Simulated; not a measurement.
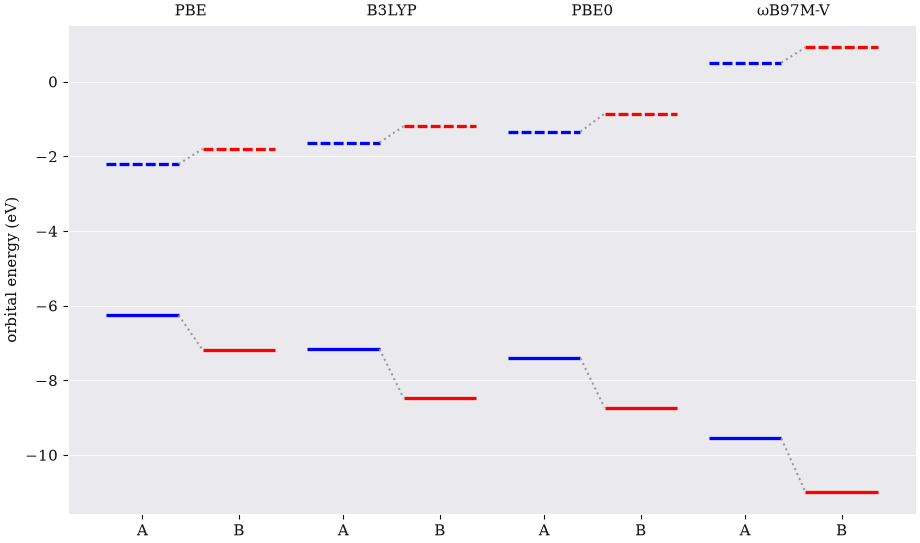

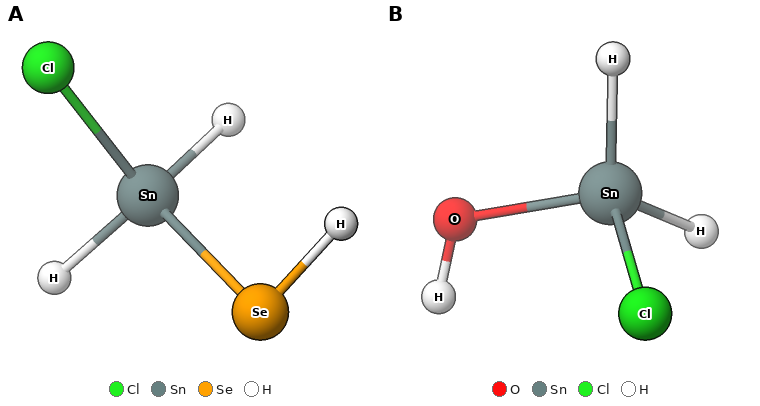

One change: A, SnH₃SeCl (SMILES [Cl][SnH2][SeH]), becomes B, SnH₃OCl (SMILES [OH][SnH2][Cl]). SeH on Sn is replaced by OH. HOMO (solid) and LUMO (dashed) computed in def2-TZVPP at PBE0-D4/def2-TZVP geometries, both minima by their frequencies, gas phase. Empty levels above zero depend strongly on the basis.

What does the change do to HOMO and LUMO?

Answer. PBE: the HOMO falls by 0.93 eV, the LUMO rises by 0.41 eV, and the separation goes from 4.05 to 5.39 eV. B3LYP: the HOMO falls by 1.32 eV, the LUMO rises by 0.44 eV, and the separation goes from 5.53 to 7.29 eV. PBE0: the HOMO falls by 1.32 eV, the LUMO rises by 0.48 eV, and the separation goes from 6.07 to 7.87 eV. ωB97M-V: the HOMO falls by 1.44 eV, the LUMO rises by 0.41 eV, and the separation goes from 10.07 to 11.91 eV.

Do the functionals agree on the effect?

Answer. They agree on the direction for both levels; the HOMO shift lies between −1.44 and −0.93 eV and the LUMO shift between 0.41 and 0.48 eV, while the separations themselves differ by up to 6.5 eV between functionals.

Known limits of this run: core potentials past krypton; spin-orbit coupling is left out, and with Sn it can shift these values.
